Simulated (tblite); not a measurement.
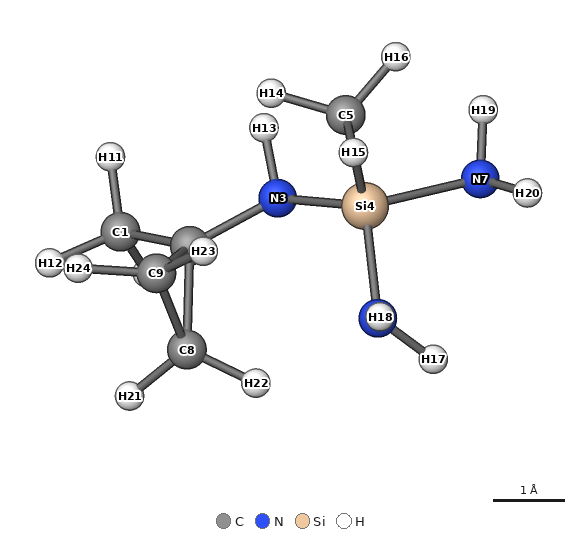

Starting structure of C₅H₁₅N₃Si. The picture is a ball-and-stick view, seen at a tilt.

Method: GFN2-xTB geometry optimisation, gas phase in tblite.

```xyz
24

C    -2.8161   -0.0158   -0.8274
C    -1.4268   -0.1335   -0.2249
N    -0.3934    0.1597   -1.1608
Si    1.2600    0.0854   -0.6365
C     1.7799    1.6991    0.1878
N     1.6654   -1.2433    0.4671
N     2.3702   -0.1046   -2.0502
C    -1.3694   -1.3867    0.6471
C    -1.2094   -0.0416    1.2515
H    -2.9524   -0.8690   -1.5224
H    -2.9833    0.9408   -1.3435
H    -3.6014   -0.1364   -0.0411
H    -0.6166    1.0668   -1.6407
H     0.8311    2.1965    0.4387
H     2.2957    1.4224    1.1231
H     2.4052    2.2802   -0.4877
H     2.1111   -2.0630   -0.0048
H     2.1982   -0.9640    1.3222
H     2.3241    0.7166   -2.6707
H     3.3160   -0.2400   -1.6088
H    -2.3471   -1.9320    0.8334
H    -0.5616   -2.0530    0.3809
H    -0.1971    0.3176    1.5775
H    -2.0938    0.3176    1.8316
```

> Predict the outcome.

After 277 geometry steps the energy has fallen by 110.4 kJ/mol. The atom that moves furthest after the best rigid fit is H13 (2.09 Å). Largest moves by element: H 2.09 Å, C 0.70 Å, N 0.68 Å, Si 0.15 Å. Near-neighbour distances that change, for instance: Si4–N7 1.808 → 1.741 Å, C8–H21 1.135 → 1.080 Å, C9–H23 1.123 → 1.077 Å, N3–H13 1.050 → 1.007 Å. Bond angles that change, for instance: Si4–N7–H20 103.7° → 116.7°, C5–Si4–N7 105.2° → 116.0°, C1–C2–C8 108.9° → 118.2°. Among other motions, torsion angles change about Si4–C5 by about 75°, Si4–N6 by about 40°. Cost: 4.6 s on 1 thread of Arm Neoverse N1 (shared host).

History of the run:

```
step  E − E(0), kJ/mol
   0              0.00
   1            -32.73
   2            -47.38
   3            -53.86
   4            -59.73
   5            -62.93
   6            -67.51
   7            -71.46
   8            -74.71
   9            -77.14
  10            -79.12
  24            -92.71
  38            -97.50
  52           -103.02
  66           -105.29
  80           -107.08
  94           -107.86
 108           -108.36
 122           -108.70
 136           -108.90
 151           -109.03
 165           -109.18
 179           -109.28
 193           -109.60
 207           -109.97
 221           -110.15
 235           -110.25
 249           -110.30
 263           -110.37
 277           -110.43
```

The structure at the end:

```xyz
24

C    -2.4072    0.5446   -0.7083
C    -1.3440   -0.3882   -0.1594
N    -0.1756   -0.4529   -0.9702
Si    1.3971    0.1176   -0.5877
C     1.3133    1.8687    0.1528
N     2.1661   -0.8667    0.6184
N     2.2169   -0.0269   -2.1171
C    -1.7910   -1.6367    0.5541
C    -1.1893   -0.4971    1.3256
H    -2.7154    0.2219   -1.7021
H    -2.0041    1.5526   -0.7856
H    -3.2798    0.5627   -0.0610
H    -0.3036   -0.9901   -1.8123
H     0.8974    2.5727   -0.5614
H     0.6863    1.8900    1.0369
H     2.2961    2.2333    0.4366
H     2.2554   -1.8507    0.4197
H     3.0177   -0.5316    1.0386
H     1.8116    0.4460   -2.9085
H     3.2105    0.1362   -2.1148
H    -2.8487   -1.8295    0.6528
H    -1.1899   -2.5243    0.4308
H    -0.1933   -0.6301    1.7132
H    -1.8380    0.0982    1.9505
```

After the run, drawn alike:

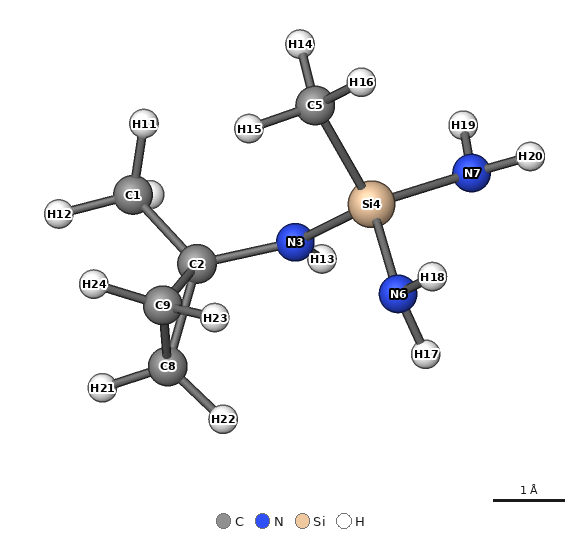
